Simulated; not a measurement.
# Bond angles in 64SiO₂–18MgO–9Li₂O–9K₂O (mol %) glass

A 64SiO₂–18MgO–9Li₂O–9K₂O (mol %) glass at 2.56 g/cm³. The cell comes from a melt at 4000 K, run with the pair potential of Pedone and co-workers (2006) and cooled to 300 K at 50 K/ps. After that the atoms were relaxed with PBE in the fixed cell. At this density PBE finds a pressure of 1.6 GPa: the cell would rather grow.

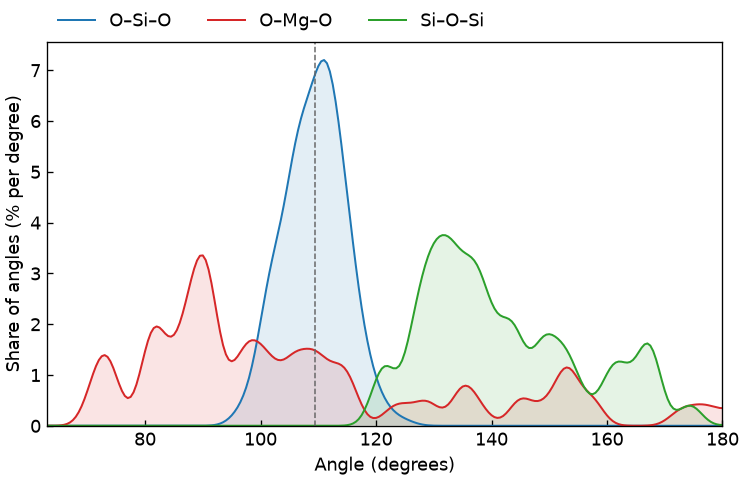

The O–Si–O angles average 109.4° with a standard deviation of 5.1°; every Si atom has four neighbours, and a regular tetrahedron has 109.5° (dashed). The O–Mg–O angles average 106.6° with a standard deviation of 26.9°; 6 of the 10 Mg atoms have five neighbours and 4 four, counted to 2.7 Å. The Si–O–Si angles average 141.9° with a standard deviation of 13.8°. The curves are smoothed by 2°.

Values given without a source come from calculations.

Measured cost: 7.3 min on 4 threads of Intel Xeon Platinum 8488C (Sapphire Rapids), shared host (relaxation of atoms, PBE, K2Li2Mg2Si7O18, 155 atoms, k-mesh 1×1×1, cutoff 420 eV).
